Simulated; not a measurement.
# Zone-centre vibrations of PbO

PbO (space group P6₃mc, No. 186); a = 4.171 Å and c = 5.598 Å. Zone-centre modes computed with PBEsol by linear response, at the computed lattice constants. Each line is drawn with a width of 12 cm⁻¹, chosen for the plot; the lines are those of transverse modes, and the longitudinal ones of polar modes lie higher.

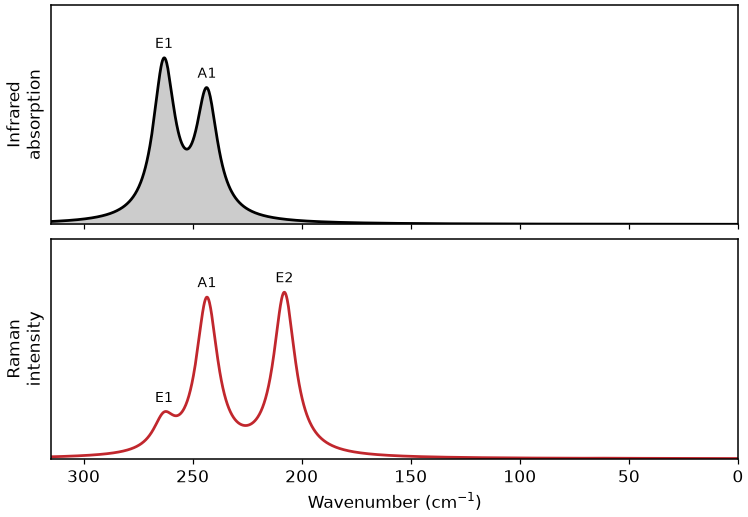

The primitive cell has four atoms, so there are 9 optical modes at the zone centre; they fall on six frequencies. In the infrared spectrum the E1 mode at 263.1 cm⁻¹ is the strongest. The strongest Raman line is the E2 one at 207.9 cm⁻¹. The crystal lacks a centre of inversion, which lets modes appear in both spectra: 243 and 263 cm⁻¹. The modes at 109 and 251 cm⁻¹ have next to no strength in either spectrum. Away from the zone centre this structure has imaginary frequencies with PBEsol, so it isn't stable at this level.

| frequency (cm⁻¹) | modes | infrared (strongest = 100) | Raman (strongest = 100) |
| --- | --- | --- | --- |
| 55.4 | 2 | 0 | 0.2 |
| 109.2 | 1 | 0 | 0 |
| 207.9 | 2 | 0 | 100 |
| 243.4 | 1 | 79 | 95 |
| 251.0 | 1 | 0 | 0 |
| 263.1 | 2 | 100 | 20 |

This is a hypothetical crystal: its structure was drawn up for calculations, not measured.

Measured cost: 9.5 min on 4 threads of Arm Neoverse V1, shared host (DFPT phonons and Raman tensors, PBEsol, PbO, 4 atoms, k-mesh 9×9×4, cutoff 420 eV).
